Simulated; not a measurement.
**AlInH6 (built on the sites of a database entry of AlH3): phonons and vibrational spectra**

Aim: the vibrations of AlInH6 (built on the sites of a database entry of AlH3), their spectra, and whether the structure is stable.

Program: an electronic-structure code. Level of theory: DFT PBEsol, scalar-relativistic, plane waves, PAW. Results are calculated unless marked as measured.

The structure was built from a prototype and need not be the compound's stable phase.

### Step 1. The starting structure

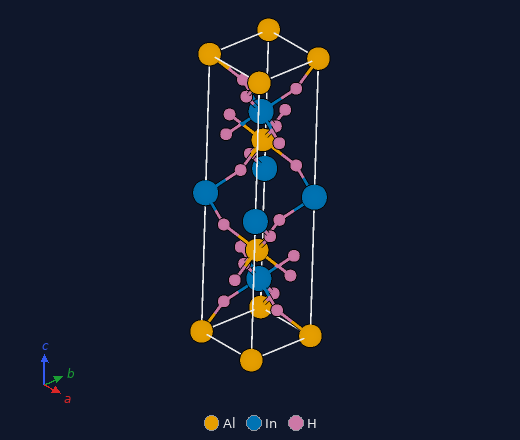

Start, viewed slightly off an axis; aluminium orange, indium blue, hydrogen pink. This picture shows the conventional cell, with its axes. Bonds to atoms that aren't drawn are left out. Some periodic images of atoms are drawn too.

### Step 2. Coarse relaxation

A rough relaxation comes first, because large forces or stress need no tight tolerances yet.

input.yaml reads:

```yaml
crystal:
  lattice:
    - [2.3826, 1.37559, 4.21392]
    - [-2.3826, 1.37559, 4.21392]
    - [0.0, -2.75119, 4.21392]
  atoms:
    - { symbol: Al, position: [0.0, 0.0, 0.0] }
    - { symbol: In, position: [0.5, 0.5, 0.5] }
    - { symbol: H, position: [0.878, 0.622, 0.25] }
    - { symbol: H, position: [0.25, 0.878, 0.622] }
    - { symbol: H, position: [0.622, 0.25, 0.878] }
    - { symbol: H, position: [0.122, 0.378, 0.75] }
    - { symbol: H, position: [0.75, 0.122, 0.378] }
    - { symbol: H, position: [0.378, 0.75, 0.122] }
kpoints:
  mp_grid: { grid: [6, 6, 6] }
hamiltonian:
  xc: pbesol
scf:
  occupations: { method: gaussian, width: 0.1 }
output:
  forces: true
  stress: true
  eigenvalues: true
relax:
  adjacent_minimum: "off"
  f_tol: 0.05
  max_steps: 80
  cell: { stress_tol: 0.5 }
```

Started as:

```
$ dft run input.yaml --threads 8 --pin off --max-ram 14336MiB --backend cpu --events-out ev --progress --plain --runs-dir out
```

Numbers of over 12 decimals in the logs are rounded to 6 here.

The log of the run:

```text
The last accepted step is kept in <dir> (removed where the run ends without a failure and the disk answers)
Engine: dft, aarch64-unknown-linux-gnu
Pseudopotentials: kind: paw
Pseudopotential: Al, paw, valence charge 3, recommended cutoff 420 eV (normal), Al.paw
Pseudopotential: In, paw, valence charge 13, recommended cutoff 420 eV (normal), In.paw
[...]
atoms:
    - { symbol: Al, position: [-4.1812158699163956e-19, 4.0096886728657137e-19, 0] }
    - { symbol: In, position: [0.5, 0.5, 0.5] }
    - { symbol: H, position: [0.913898, 0.612834, 0.235990] }
    - { symbol: H, position: [0.235990, 0.913898, 0.612834] }
    - { symbol: H, position: [0.612834, 0.235990, 0.913898] }
    - { symbol: H, position: [0.086102, 0.387166, 0.764010] }
    - { symbol: H, position: [0.764010, 0.086102, 0.387166] }
    - { symbol: H, position: [0.387166, 0.764010, 0.086102] }
[key lines of the parts left out:]
SCF converged after 4 iterations
Free energy (F): -6142.437640 eV
Fermi energy:    3.396189 eV
P = ⅓ Tr σ = 0.0290 GPa (0.290 kbar)
```

The job ended after 3.4 s (8 threads of Arm Neoverse V2, shared host; peak memory 0.47 GiB; 22 s of CPU time).

Relaxation path:

| step | energy less that of the first step (eV) | largest force component (eV/Å) | pressure (GPa) | volume (Å³) |
| --- | --- | --- | --- | --- |
| 1 | 0.0000 | 0.8195 | -0.60 | 82.87 |
| 2 | -0.2694 | 0.2638 | -0.93 | 80.16 |
| 3 | -0.3117 | 0.0133 | -0.38 | 78.08 |
| 4 | -0.3158 | 0.0150 | 0.07 | 76.80 |
| 5* | -0.3107 | 0.0147 | 0.03 | 76.80 |

Relaxation steps marked * repeat the geometry before them on a plane-wave basis chosen anew for their cell, so energy and pressure can jump there.

Forces are held to the 6 operations that the run works with; a distortion that breaks them can't arise in this run.

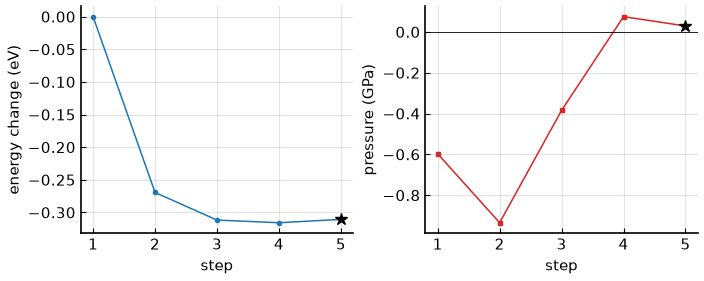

Energy and pressure along the relaxation. Stars mark steps on a basis chosen anew.

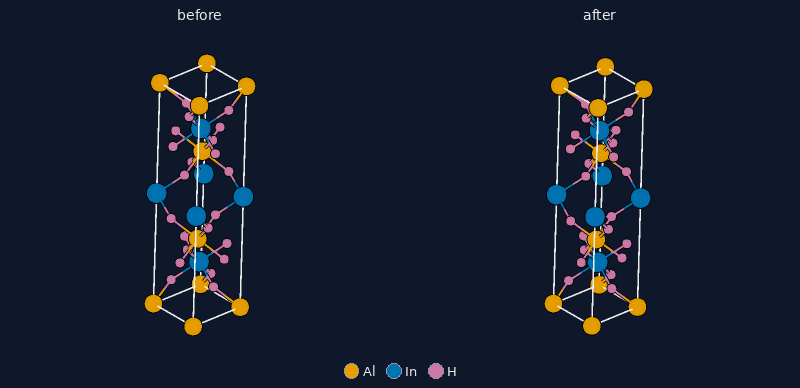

Before and after, at one scale. Bonds to atoms that aren't drawn are left out.

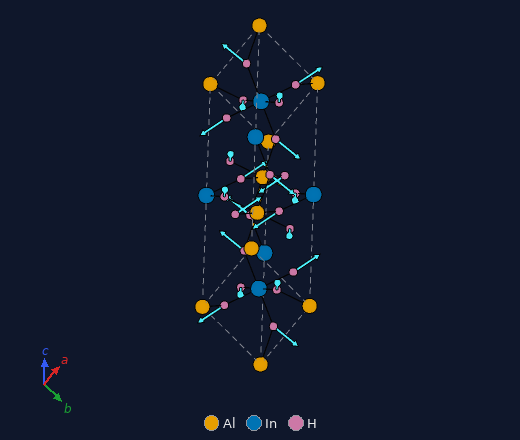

Displacements in the relaxation, exaggerated, measured against the changing cell; the longest in the cell stands for 0.14 Å. Bonds to atoms that aren't drawn are left out. Some periodic images of atoms are drawn too.

| conventional cell, symmetrised | before | after | change |
| --- | --- | --- | --- |
| a (Å) | 4.765 | 4.618 | -3.1 % |
| b (Å) | 4.765 | 4.618 | -3.1 % |
| c (Å) | 12.642 | 12.476 | -1.3 % |
| volume (Å³/atom) | 10.36 | 9.60 | -7.3 % |

The atoms that moved most (Å, as changes of fractional coordinates times the final cell):

| atom | dx | dy | dz | length |
| --- | --- | --- | --- | --- |
| H3 | 0.104 | 0.073 | 0.053 | 0.138 |
| H8 | -0.011 | 0.127 | -0.053 | 0.138 |
| H5 | 0.011 | -0.127 | 0.053 | 0.138 |
| H6 | -0.104 | -0.073 | -0.053 | 0.138 |
| H7 | 0.115 | -0.054 | -0.053 | 0.138 |
| H4 | -0.115 | 0.054 | 0.053 | 0.138 |

Numbers from this step:

* pressure: 0.02898 GPa
* volume per atom: 9.600 Å³
* gap on the k-mesh: 0.4639 eV
* direct gap on mesh: 0.4639 eV

In this step the volume went from 10.36 to 9.60 Å³/atom.

### Step 3. Relaxation

The cell and atoms are relaxed, since residual forces and stress would shift the frequencies.

input.yaml reads:

```yaml
crystal:
  lattice:
    - [2.3089055953, 1.3330456221, 4.1587128959]
    - [-2.3089055953, 1.3330456221, 4.1587128959]
    - [0.0, -2.6660961788, 4.1587113142]
  atoms:
    - { symbol: Al, position: [0.0, 0.0, 0.0] }
    - { symbol: In, position: [0.5, 0.5, 0.5] }
    - { symbol: H, position: [0.9138977663, 0.6128343765, 0.2359904895] }
    - { symbol: H, position: [0.2359904895, 0.9138977663, 0.6128343765] }
    - { symbol: H, position: [0.6128343765, 0.2359904895, 0.9138977663] }
    - { symbol: H, position: [0.0861022337, 0.3871656235, 0.7640095105] }
    - { symbol: H, position: [0.7640095105, 0.0861022337, 0.3871656235] }
    - { symbol: H, position: [0.3871656235, 0.7640095105, 0.0861022337] }
kpoints:
  mp_grid: { grid: [9, 9, 9] }
hamiltonian:
  xc: pbesol
scf:
  occupations: { method: gaussian, width: 0.02 }
output:
  forces: true
  stress: true
  eigenvalues: true
  write_density: true
  write_potential: true
  elf: true
  volumetric_format: npy
relax:
  adjacent_minimum: "off"
  f_tol: 0.005
  max_steps: 80
  cell: { stress_tol: 0.05 }
```

The log of the run:

```text
[...]
Crystal: 8 atoms, lattice volume = 76.800 Å³
Basis set: ecut = 420 eV, 1525 PW (Γ), exchange–correlation on 72×72×72 points (8 copies of the dense FFT grid, shifted against one another)
Bands: 19, of which v1, the nominal top of the filled ones, is band 11 counted from 1 (10 counted from 0)
Symmetry: 6 space group operations
[...]
k-points: 125 of 729
[...]
SCF iter   1: F=—  HF=-6142.451587 eV  |F-HF|=—  |Δ(HF+E_count)|=         —  Δρ=8.03e-3  dr2=4.08e-2  ethr=1.77e-3  ⟨swp⟩=6.1  Hψ=13819  notcnv=0  defer=2
[...]
SCF iter   6: F=-6142.437749 eV  HF=-6142.437749 eV  |F-HF|=3.13e-9  |Δ(HF+E_count)|=   2.51e-7  Δρ=4.72e-6  dr2=1.22e-8  ethr=4.55e-10  ⟨swp⟩=12.6  Hψ=17514  notcnv=0
SCF 1 converged in 6 iterations: F = -6142.437749 eV  dr2 = 1.22e-8
[...]
relax step   1: F+E_penalty+E_count = -6142.43774896 eV  Δ(F+E_penalty+E_count) = +0.000e0 eV  max|allowed force component| = 1.466e-2 eV/Å  Δτ_max = 0.0000 Å  P = +0.030 GPa  Ω = 76.800 Å³  (6 SCF iters, dr2 threshold 1.00e-7 eV, accepted)
Crystal: 8 atoms, lattice volume = 76.616 Å³
Basis set: ecut = 420 eV, 1513 PW (Γ), exchange–correlation on 72×72×72 points (8 copies of the dense FFT grid, shifted against one another)
[...]
SCF iter   5: F=-6142.438244 eV  HF=-6142.438244 eV  |F-HF|=3.17e-9  |Δ(HF+E_count)|=   4.85e-8  Δρ=4.85e-6  dr2=8.90e-9  ethr=6.11e-11  ⟨swp⟩=6.3  Hψ=13761  notcnv=0
SCF 2 converged in 5 iterations: F = -6142.438244 eV  dr2 = 8.90e-9
relax step   2: F+E_penalty+E_count = -6142.43824409 eV  Δ(F+E_penalty+E_count) = -4.951e-4 eV  max|allowed force component| = 6.991e-3 eV/Å  Δτ_max = 0.0090 Å  P = -0.041 GPa  Ω = 76.616 Å³  energy of the carried Pulay correction = +1.976e-4 eV  (5 SCF iters, dr2 threshold 1.34e-8 eV, accepted)
Crystal: 8 atoms, lattice volume = 76.478 Å³
[...]
SCF iter   5: F=-6142.438479 eV  HF=-6142.438479 eV  |F-HF|=1.62e-10  |Δ(HF+E_count)|=   1.93e-8  Δρ=1.39e-6  dr2=1.25e-9  ethr=4.05e-11  ⟨swp⟩=5.8  Hψ=11826  notcnv=0
SCF 3 converged in 5 iterations: F = -6142.438479 eV  dr2 = 1.25e-9
relax step   3: F+E_penalty+E_count = -6142.43847857 eV  Δ(F+E_penalty+E_count) = -2.345e-4 eV  max|allowed force component| = 2.256e-3 eV/Å  Δτ_max = 0.0034 Å  P = -0.007 GPa  Ω = 76.478 Å³  energy of the carried Pulay correction = +3.460e-4 eV  (5 SCF iters, dr2 threshold 8.91e-9 eV, accepted)
[...]
SCF iter   1: F=—  HF=-6142.438133 eV  |F-HF|=—  |Δ(HF+E_count)|=         —  Δρ=1.46e-5  dr2=2.02e-8  ethr=6.02e-7  ⟨swp⟩=2.3  Hψ=19468  notcnv=0
eigensolver tolerance schedule: the retry pair's looser diagonalisation over-reported the residual by 6536.93 of it (diagonalisation noise at an unbounded share of the residual, at the tolerance the schedule requests for it); recorded, not acted on — ethr = c·dr2/N_el stays at c = 1.0e-1
[...]
SCF iter   2: F=—  HF=-6142.438131 eV  |F-HF|=—  |Δ(HF+E_count)|=   2.25e-6  Δρ=7.06e-6  dr2=6.76e-9  ethr=9.20e-11  ⟨swp⟩=3.0  Hψ=4098  notcnv=0
[...]
SCF iter   5: F=-6142.438131 eV  HF=-6142.438131 eV  |F-HF|=9.09e-13  |Δ(HF+E_count)|=  8.19e-12  Δρ=6.13e-8  dr2=2.29e-12  ethr=1.00e-12  ⟨swp⟩=6.0  Hψ=8136  notcnv=0
SCF 4 converged in 5 iterations: F = -6142.438131 eV  dr2 = 2.29e-12
relax step   4: F+E_penalty+E_count = -6142.43813114 eV  Δ(F+E_penalty+E_count) = +3.474e-4 eV  max|allowed force component| = 2.286e-3 eV/Å  Δτ_max = 0.0000 Å  P = -0.010 GPa  Ω = 76.478 Å³  stress off target by 2.06e-2 GPa  SCF on the basis re-selected at this cell (its energy is not comparable with the rows above)  (5 SCF iters)
[...]
SCF converged after 5 iterations
Free energy (F): -6142.438131 eV
[...]
Internal energy: -6142.438131 eV  (E = F + TS)
E sigma→0 (E₀):  -6142.438131 eV
Fermi energy:    3.429957 eV
[...]
--- Forces (eV/Å), atoms counted from 1 ---
  atom   1  Al     0.00000000    -0.00000000    -0.00000000
  atom   2  In     0.00000000     0.00000000     0.00000000
  atom   3  H      0.00062974    -0.00227653    -0.00103356
  atom   4  H      0.00165667     0.00168364    -0.00103356
  atom   5  H     -0.00228641     0.00059290    -0.00103356
  atom   6  H     -0.00062974     0.00227653     0.00103356
  atom   7  H     -0.00165667    -0.00168364     0.00103356
  atom   8  H      0.00228641    -0.00059290     0.00103356
  max |Σ_I F_I| component: 4.34e-19 eV/Å
--- Stress (GPa, compression-positive) ---
       -0.020636       0.000002       0.000000
       -0.000002      -0.020636      -0.000000
       -0.000000      -0.000000       0.010866
  P = ⅓ Tr σ = -0.0101 GPa (-0.101 kbar)
--- Band table (eV; the first three rows and the last of 125) ---
  k-point 0: bands = [... 7 lower, 0.9759, 0.9759, 3.1847, 3.1847, 3.6746, 7.8882, 7.8882, 8.6426, ... 4 higher]
  k-point 1: bands = [... 7 lower, 0.5441, 0.9580, 2.9415, 3.0848, 4.0624, 7.6778, 7.9302, 8.8483, ... 4 higher]
  k-point 2: bands = [... 7 lower, 0.5133, 0.9357, 2.4211, 2.7666, 4.7404, 7.1561, 8.0134, 8.7429, ... 4 higher]
  k-point 124: bands = [... 7 lower, 0.7717, 1.1335, 2.0914, 2.2856, 6.7491, 7.2807, 9.3297, 9.8342, ... 4 higher]
--- Relaxed structure (3 steps of the walk, 3 accepted, 1 SCFs on fresh bases) ---
[...]
cell:  # Å, volume = 76.4778 Å³
    - [2.304163, 1.330308, 4.158325]
    - [-2.304163, 1.330308, 4.158325]
    - [1.2232392228821206e-19, -2.660620, 4.158323]
  atoms:
    - { symbol: Al, position: [0, 0, 0] }
    - { symbol: In, position: [0.500000, 0.500000, 0.5] }
    - { symbol: H, position: [0.916330, 0.610952, 0.235036] }
    - { symbol: H, position: [0.235036, 0.916330, 0.610952] }
    - { symbol: H, position: [0.610952, 0.235036, 0.916330] }
    - { symbol: H, position: [0.083670, 0.389048, 0.764964] }
    - { symbol: H, position: [0.764964, 0.083670, 0.389048] }
    - { symbol: H, position: [0.389048, 0.764964, 0.083670] }
```

The job ended after 6.2 s (8 threads; peak memory 0.56 GiB; 45 s of CPU time).

Relaxation path:

| step | energy less that of the first step (eV) | largest force component (eV/Å) | pressure (GPa) | volume (Å³) |
| --- | --- | --- | --- | --- |
| 1 | 0.0000 | 0.0147 | 0.03 | 76.80 |
| 2 | -0.0005 | 0.0070 | -0.04 | 76.62 |
| 3 | -0.0007 | 0.0023 | -0.01 | 76.48 |
| 4* | -0.0004 | 0.0023 | -0.01 | 76.48 |

Relaxation steps marked * repeat the geometry before them on a plane-wave basis chosen anew for their cell, so energy and pressure can jump there.

The run keeps the 6 symmetry operations that it works with, so distortions that break them were not tested.

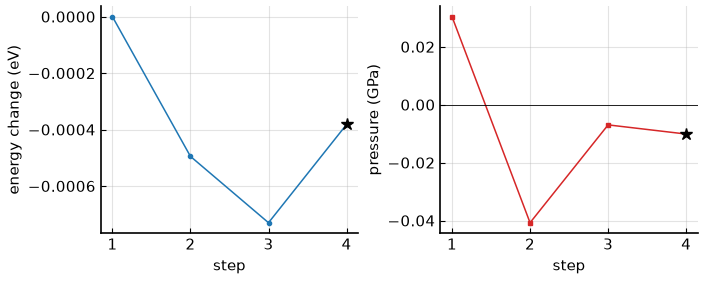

Energy and pressure along the relaxation. Stars mark steps on a basis chosen anew.

| conventional cell, symmetrised | before | after | change |
| --- | --- | --- | --- |
| a (Å) | 4.618 | 4.608 | -0.2 % |
| b (Å) | 4.618 | 4.608 | -0.2 % |
| c (Å) | 12.476 | 12.475 | -0.0 % |
| volume (Å³/atom) | 9.60 | 9.56 | -0.4 % |

The atoms that moved most (Å, as changes of fractional coordinates times the final cell):

| atom | dx | dy | dz | length |
| --- | --- | --- | --- | --- |
| H7 | 0.008 | -0.007 | 0.002 | 0.011 |
| H6 | -0.010 | -0.003 | 0.002 | 0.011 |
| H5 | -0.002 | -0.010 | -0.002 | 0.011 |
| H3 | 0.010 | 0.003 | -0.002 | 0.011 |
| H8 | 0.002 | 0.010 | 0.002 | 0.011 |
| H4 | -0.008 | 0.007 | -0.002 | 0.011 |

Numbers from this step:

```yaml
pressure: -0.01014 GPa
gap_on_the_k_mesh: 0.4899 eV
volume_per_atom: 9.560 Å³
direct_gap_on_mesh: 0.4899 eV
```

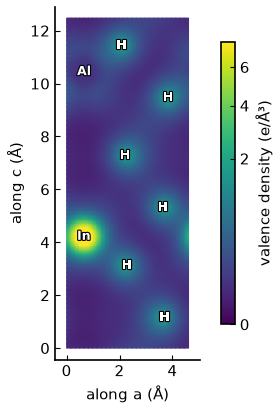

Valence density in the ac plane of the conventional cell at fractional y = 0.000, with atoms of Al and In and H within 0.2 Å of it. It is the smooth field of the valence electrons, not physical close to the nuclei. The map starts off the cell's origin, so that atoms lie inside it. The colour scale is stretched toward low values.

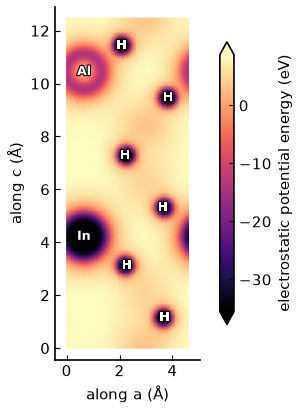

Electrostatic potential energy in the ac plane of the conventional cell at fractional y = 0.000, with atoms of Al and In and H within 0.2 Å of it. With pseudopotentials it is smooth inside the atoms' cores, unlike the true potential. The map starts off the cell's origin, so that atoms lie inside it.

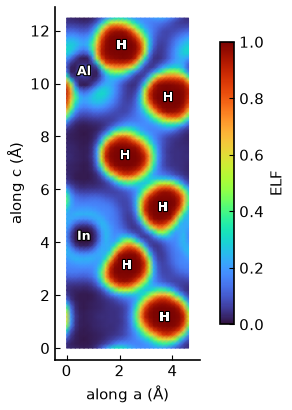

ELF in the ac plane of the conventional cell at fractional y = 0.000, with atoms of Al and In and H within 0.2 Å of it. It is the smooth field of the valence electrons, not physical close to the nuclei. The map starts off the cell's origin, so that atoms lie inside it.

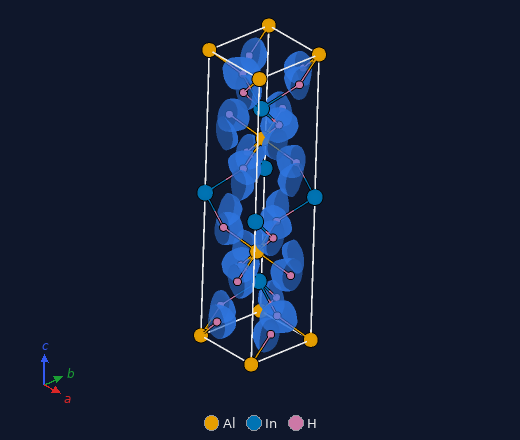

Surface of ELF = 0.85.

In this step the volume went from 9.60 to 9.56 Å³/atom.

### Step 4. Tight relaxation

Phonons need a cell at rest on their own settings, so the relaxation is repeated with tight tolerances on forces and stress on the k mesh and occupations of the first response run.

input.yaml reads:

```yaml
crystal:
  lattice:
    - [2.3041631693, 1.3303075814, 4.1583247914]
    - [-2.3041631693, 1.3303075814, 4.1583247914]
    - [0.0, -2.6606200968, 4.1583232129]
  atoms:
    - { symbol: Al, position: [0.0, 0.0, 0.0] }
    - { symbol: In, position: [0.5, 0.5, 0.5] }
    - { symbol: H, position: [0.9163295714, 0.6109523994, 0.2350362151] }
    - { symbol: H, position: [0.2350362151, 0.9163295714, 0.6109523994] }
    - { symbol: H, position: [0.6109523994, 0.2350362151, 0.9163295714] }
    - { symbol: H, position: [0.0836704286, 0.3890476006, 0.7649637849] }
    - { symbol: H, position: [0.7649637849, 0.0836704286, 0.3890476006] }
    - { symbol: H, position: [0.3890476006, 0.7649637849, 0.0836704286] }
kpoints:
  mp_grid: { grid: [9, 9, 9] }
hamiltonian:
  xc: pbesol
scf:
  occupations: { method: fixed }
output:
  forces: true
  stress: true
  eigenvalues: true
relax:
  adjacent_minimum: "off"
  f_tol: 0.001
  max_steps: 60
  cell: { stress_tol: 0.01 }
```

The log of the run:

```text
[...]
Crystal: 8 atoms, lattice volume = 76.478 Å³
Basis set: ecut = 420 eV, 1513 PW (Γ), exchange–correlation on 72×72×72 points (8 copies of the dense FFT grid, shifted against one another)
Bands: 19, of which v1, the nominal top of the filled ones, is band 11 counted from 1 (10 counted from 0)
Symmetry: 6 space group operations
[...]
k-points: 125 of 729
[...]
- [0, -2.659159, 4.159442]
  atoms:
    - { symbol: Al, position: [0, 0, 0] }
    - { symbol: In, position: [0.500000, 0.500000, 0.500000] }
    - { symbol: H, position: [0.916581, 0.610636, 0.235124] }
    - { symbol: H, position: [0.235124, 0.916581, 0.610636] }
    - { symbol: H, position: [0.610636, 0.235124, 0.916581] }
    - { symbol: H, position: [0.083419, 0.389364, 0.764876] }
    - { symbol: H, position: [0.764876, 0.083419, 0.389364] }
    - { symbol: H, position: [0.389364, 0.764876, 0.083419] }
[key lines of the parts left out:]
SCF converged after 6 iterations
Free energy (F): -6142.438160 eV
Fermi energy:    3.193082 eV
P = ⅓ Tr σ = 0.0037 GPa (0.037 kbar)
```

It took 5.9 s on 8 threads; peak memory 0.55 GiB.

Little changed from the start: no atom moved by 0.005 Å and no cell edge by 0.1 %.

Numbers from this step:

```yaml
pressure: 0.003697 GPa
gap_on_the_k_mesh: 0.4916 eV
volume_per_atom: 9.552 Å³
direct_gap_on_mesh: 0.4916 eV
```

The largest force component left is 0.48 meV/Å and the pressure is 0.004 GPa, within the tolerances set. The cell now holds 9.55 Å³/atom.

[end of part 1 of 3]

[Logs are printed without paths, hosts, clocks, repeated set-up lines and the standing remarks that a program may print on its own settings, such as how far it seeks lower states.]

[Hosts, paths, dates, database ids (printed as entryN), source tags and the programs' standing remarks are cut or masked in the printed files.]
